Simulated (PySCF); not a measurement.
Geometry relaxation of SiNH5O2

- system: SiNH5O2
- method: PBE0-D3(BJ)/def2-SVP geometry optimisation, gas phase (PySCF 2.14.0)

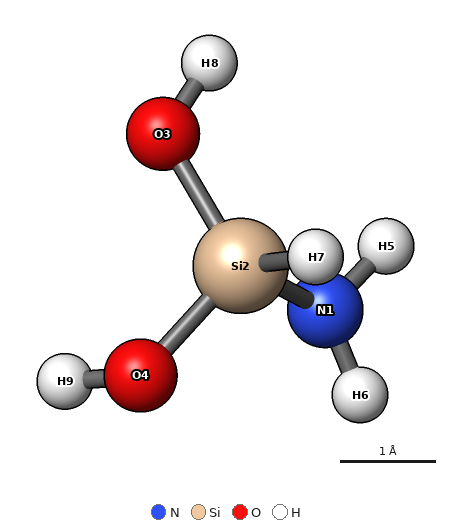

Figure 1. The structure as given in the input (ball-and-stick view, seen at a tilt; atoms are numbered from 1 in the order of the input).

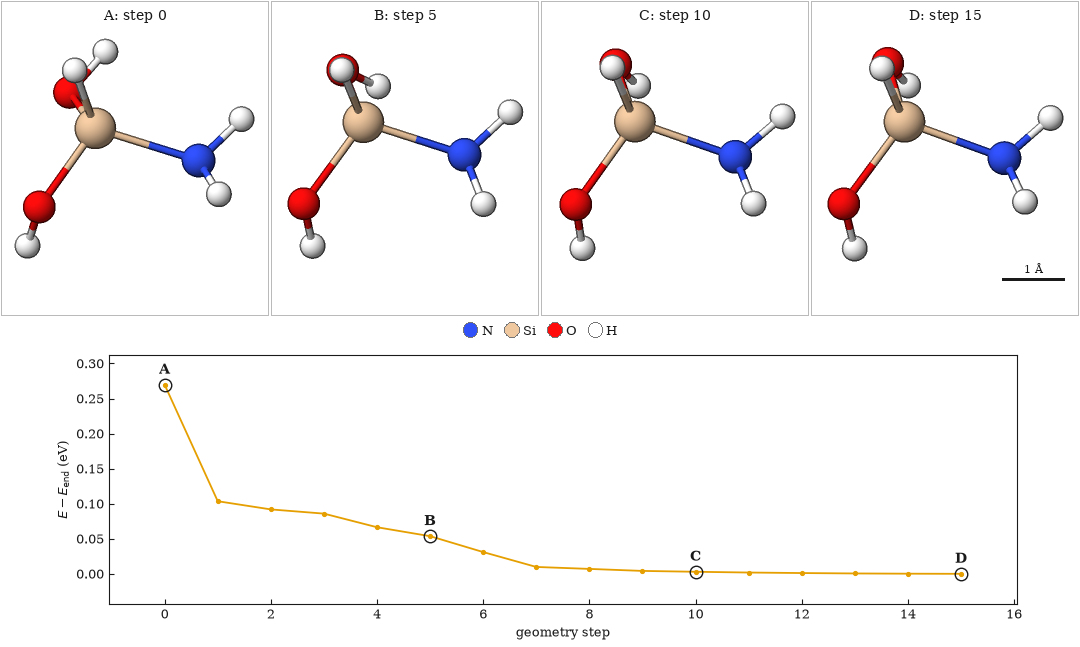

Figure 2. Frames of the relaxation (ball-and-stick view, seen at a tilt) above the curves, on which the letters mark them (steps are counted from 0).

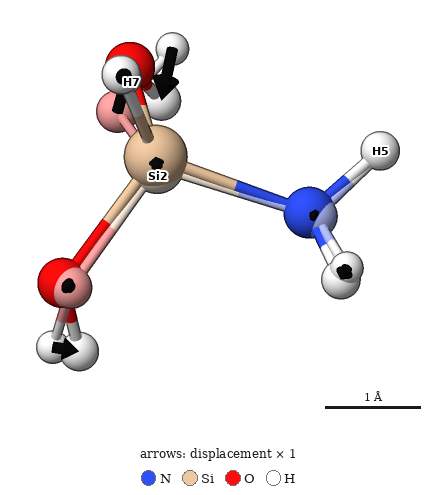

Figure 3. Start (faint) and end (solid) with the displacements as black arrows, at true length (ball-and-stick view, seen at a tilt). The two geometries are laid on each other by the best rigid fit. The energy falls by 0.270 eV in 15 geometry steps. The largest force component goes from 2.3 to 0.021 eV/Å. The atom that moves furthest after the best rigid fit is H8 (0.60 Å). Largest moves by element: H 0.60 Å, O 0.53 Å, Si 0.13 Å, N 0.08 Å. Among the contacts that change: Si2–O4 1.596 → 1.659 Å, N1–H6 0.967 → 1.015 Å, N1–Si2 1.749 → 1.727 Å, Si2–H7 1.457 → 1.479 Å. Among the angles that change: O3–Si2–H7 111.8° → 104.6°, O3–Si2–O4 108.8° → 115.8°, Si2–O4–H9 119.8° → 115.6°. (Atoms are counted from 1 in the order of the input.)

These pictures come from the run below.

Input:
```
{"job": {"xc": "PBE0", "basis": "def2-SVP", "d3": "d3bj", "grid": 1, "shake": 0.01, "kind": "geom"}, "charge": 0, "multiplicity": 1}
N      1.307580     0.060650    -0.309140
Si    -0.300110    -0.142350     0.350160
O     -1.225490     1.137020    -0.097890
O     -0.926530    -1.471570    -0.271520
H      1.802890     0.909730    -0.089410
H      1.903470    -0.701500    -0.300460
H     -0.361830    -0.377260     1.787090
H     -0.877280     2.031280     0.049780
H     -1.264890    -1.463170    -1.152340
```

The first line tells a small driver script what to run in PySCF; the rest is the geometry in Å.

Command:
```bash
OMP_NUM_THREADS=1 python <driver script> task.json out
```

The program's output:
```
step   0  E = -497.21534290  max force = 0.043832
step   1  E = -497.22144784  max force = 0.009231
step   2  E = -497.22187688  max force = 0.002156
step   3  E = -497.22209755  max force = 0.003192
step   4  E = -497.22281094  max force = 0.012460
step   5  E = -497.22327976  max force = 0.017967
step   6  E = -497.22411292  max force = 0.010873
step   7  E = -497.22489292  max force = 0.001281
step   8  E = -497.22499514  max force = 0.001323
step   9  E = -497.22510044  max force = 0.002408
step  10  E = -497.22514547  max force = 0.001687
step  11  E = -497.22518520  max force = 0.000702
step  12  E = -497.22521220  max force = 0.000655
step  13  E = -497.22523380  max force = 0.000888
step  14  E = -497.22524597  max force = 0.000641
step  15  E = -497.22525337  max force = 0.000403
optimisation converged
```

Trajectory as extended XYZ (Å, eV, eV/Å), 11 of the 16 frames kept, from step=0 to step=15:
```
9
Properties=species:S:1:pos:R:3:forces:R:3 step=0 energy=-13529.91863
N     1.3076    0.0607   -0.3091   -2.2540   1.8811   0.2210
Si   -0.3001   -0.1424    0.3502    1.5339   0.8642  -0.0154
O    -1.2255    1.1370   -0.0979   -0.0450   1.1230   0.0343
O    -0.9265   -1.4716   -0.2715   -0.6212  -1.7035   0.1034
H     1.8029    0.9097   -0.0894    0.2861   0.2423   0.0144
H     1.9035   -0.7015   -0.3005    1.5703  -1.9778   0.0403
H    -0.3618   -0.3773    1.7871    0.0455   0.0626   0.6423
H    -0.8773    2.0313    0.0498   -0.2537  -0.5048  -0.1249
H    -1.2649   -1.4632   -1.1523   -0.2619   0.0128  -0.9154
9
Properties=species:S:1:pos:R:3:forces:R:3 step=2 energy=-13530.09643
N     1.2606    0.0855   -0.3319    0.0603  -0.0549   0.0299
Si   -0.2900   -0.1367    0.4030    0.0021   0.0230  -0.0614
O    -1.2390    1.1675    0.0097   -0.0166   0.0037   0.1109
O    -0.9770   -1.5208   -0.1807   -0.0253  -0.0254   0.0518
H     1.8030    0.9196   -0.1308   -0.0068   0.0015   0.0078
H     1.8819   -0.7204   -0.3498   -0.0735   0.0656  -0.0292
H    -0.2797   -0.3253    1.8757   -0.0091  -0.0133   0.0075
H    -0.8105    1.9856   -0.2492    0.0368  -0.0088  -0.0794
H    -1.2989   -1.4749   -1.0856    0.0321   0.0086  -0.0379
9
Properties=species:S:1:pos:R:3:forces:R:3 step=3 energy=-13530.10243
N     1.2542    0.0857   -0.3307   -0.0787   0.1641   0.0258
Si   -0.2934   -0.1337    0.4089    0.0255  -0.0150   0.0333
O    -1.2337    1.1790    0.0277   -0.0314   0.0092   0.1296
O    -0.9856   -1.5150   -0.1720   -0.0360  -0.0450  -0.0109
H     1.8032    0.9133   -0.1200   -0.0013  -0.0142   0.0007
H     1.8642   -0.7207   -0.3745    0.0809  -0.1252  -0.0314
H    -0.2818   -0.3374    1.8795   -0.0072   0.0226   0.0104
H    -0.7929    1.9751   -0.2736    0.0398   0.0246  -0.1032
H    -1.2837   -1.4663   -1.0848    0.0084  -0.0211  -0.0543
9
Properties=species:S:1:pos:R:3:forces:R:3 step=4 energy=-13530.12185
N     1.2310    0.0851   -0.3248   -0.3944   0.6407   0.0832
Si   -0.3048   -0.1206    0.4384    0.0696  -0.1176   0.2529
O    -1.1977    1.2368    0.1159   -0.0504   0.0409   0.2046
O    -1.0278   -1.4835   -0.1471   -0.0058  -0.0603  -0.2020
H     1.8145    0.8775   -0.0752    0.0154  -0.0415  -0.0157
H     1.7952   -0.7262   -0.4785    0.4077  -0.5644  -0.1037
H    -0.2871   -0.3749    1.8999   -0.0134   0.1185   0.0233
H    -0.7456    1.9194   -0.3812    0.0345   0.0828  -0.1778
H    -1.2273   -1.4335   -1.0868   -0.0631  -0.0992  -0.0647
9
Properties=species:S:1:pos:R:3:forces:R:3 step=6 energy=-13530.15727
N     1.2142    0.0727   -0.3206   -0.3379   0.5591   0.1183
Si   -0.3073   -0.1004    0.4766    0.0487  -0.1528   0.2566
O    -1.1244    1.3213    0.2389    0.0109   0.0588   0.1641
O    -1.0703   -1.4306   -0.1445    0.0487  -0.0077  -0.2407
H     1.8471    0.8137   -0.0377    0.0190  -0.0274  -0.0380
H     1.7221   -0.7466   -0.5904    0.3447  -0.5137  -0.1247
H    -0.2932   -0.3827    1.9310   -0.0236   0.1180   0.0134
H    -0.7739    1.8376   -0.4906   -0.0251   0.0666  -0.1311
H    -1.1640   -1.4051   -1.1023   -0.0854  -0.1009  -0.0180
9
Properties=species:S:1:pos:R:3:forces:R:3 step=8 energy=-13530.18128
N     1.2173    0.0546   -0.3288    0.0278  -0.0680  -0.0343
Si   -0.2943   -0.0915    0.4946   -0.0189   0.0081  -0.0345
O    -1.0692    1.3686    0.3254    0.0656  -0.0189  -0.0366
O    -1.0738   -1.3959   -0.1729    0.0178   0.0412   0.0207
H     1.8758    0.7795   -0.0651   -0.0033   0.0131  -0.0157
H     1.7109   -0.7894   -0.6050   -0.0315   0.0605   0.0606
H    -0.2945   -0.3546    1.9506   -0.0092  -0.0369  -0.0066
H    -0.8717    1.8126   -0.5065   -0.0468  -0.0061   0.0314
H    -1.1502   -1.4037   -1.1318   -0.0015   0.0071   0.0150
9
Properties=species:S:1:pos:R:3:forces:R:3 step=9 energy=-13530.18415
N     1.2250    0.0493   -0.3368    0.0609  -0.1238  -0.0372
Si   -0.2828   -0.0898    0.4935   -0.0363   0.0832  -0.0356
O    -1.0514    1.3758    0.3457    0.0415  -0.0385  -0.0113
O    -1.0738   -1.3834   -0.1780   -0.0124  -0.0078   0.0425
H     1.8841    0.7805   -0.0925   -0.0265   0.0250  -0.0002
H     1.7221   -0.8042   -0.5785   -0.0403   0.0833   0.0375
H    -0.2847   -0.3629    1.9474    0.0068  -0.0318  -0.0022
H    -0.9290    1.8092   -0.5051   -0.0098  -0.0087   0.0163
H    -1.1592   -1.3944   -1.1353    0.0161   0.0192  -0.0098
9
Properties=species:S:1:pos:R:3:forces:R:3 step=10 energy=-13530.18537
N     1.2279    0.0452   -0.3426    0.0364  -0.0868  -0.0224
Si   -0.2777   -0.0893    0.4921   -0.0166   0.0697  -0.0094
O    -1.0406    1.3786    0.3542    0.0114  -0.0207   0.0077
O    -1.0765   -1.3779   -0.1779   -0.0294  -0.0254   0.0240
H     1.8811    0.7854   -0.1098   -0.0260   0.0237   0.0012
H     1.7310   -0.8097   -0.5616   -0.0114   0.0451   0.0131
H    -0.2759   -0.3706    1.9446    0.0101  -0.0159  -0.0006
H    -0.9558    1.8059   -0.5036    0.0059  -0.0035  -0.0006
H    -1.1632   -1.3876   -1.1351    0.0197   0.0137  -0.0131
9
Properties=species:S:1:pos:R:3:forces:R:3 step=12 energy=-13530.18719
N     1.2259    0.0371   -0.3534   -0.0337   0.0266   0.0092
Si   -0.2744   -0.0927    0.4918    0.0321  -0.0239   0.0179
O    -1.0264    1.3791    0.3636   -0.0270   0.0256   0.0199
O    -1.0866   -1.3764   -0.1724   -0.0299  -0.0042  -0.0119
H     1.8521    0.8081   -0.1468   -0.0024   0.0042  -0.0072
H     1.7554   -0.8084   -0.5335    0.0335  -0.0287  -0.0117
H    -0.2595   -0.3838    1.9425    0.0024   0.0085   0.0007
H    -0.9773    1.7988   -0.5001    0.0109   0.0026  -0.0143
H    -1.1587   -1.3817   -1.1314    0.0142  -0.0106  -0.0027
9
Properties=species:S:1:pos:R:3:forces:R:3 step=14 energy=-13530.18811
N     1.2174    0.0337   -0.3611   -0.0152   0.0265   0.0085
Si   -0.2760   -0.0967    0.4963    0.0090  -0.0330  -0.0032
O    -1.0197    1.3809    0.3733   -0.0120   0.0048  -0.0023
O    -1.0975   -1.3775   -0.1654   -0.0014   0.0283  -0.0038
H     1.8209    0.8294   -0.1819    0.0085  -0.0064  -0.0071
H     1.7715   -0.7997   -0.5260    0.0042  -0.0099  -0.0009
H    -0.2538   -0.3862    1.9471    0.0015   0.0024   0.0004
H    -0.9796    1.7924   -0.4952   -0.0005   0.0020   0.0016
H    -1.1329   -1.3960   -1.1267    0.0059  -0.0148   0.0067
9
Properties=species:S:1:pos:R:3:forces:R:3 step=15 energy=-13530.18831
N     1.2144    0.0347   -0.3632    0.0054   0.0053   0.0006
Si   -0.2766   -0.0966    0.4980   -0.0081  -0.0068  -0.0085
O    -1.0207    1.3818    0.3766    0.0007  -0.0122  -0.0071
O    -1.0993   -1.3769   -0.1629    0.0044   0.0207   0.0029
H     1.8155    0.8339   -0.1921    0.0047  -0.0037  -0.0027
H     1.7720   -0.7970   -0.5277   -0.0101   0.0046   0.0036
H    -0.2527   -0.3845    1.9490    0.0031  -0.0011   0.0005
H    -0.9828    1.7912   -0.4932   -0.0038   0.0014   0.0055
H    -1.1195   -1.4066   -1.1242    0.0038  -0.0081   0.0052
```

Summary:

| quantity | value |
| --- | --- |
| outcome | converged |
| total energy | −497.225253 hartree |
| dipole moment | 3.27 D |
| point group | Cs |
| hardware | 1 CPU thread, shared host |
| wall time | 32 s |
| peak memory | 0.37 GiB |

Hardware used: one thread of Arm Neoverse V1. The machine was shared with other jobs.
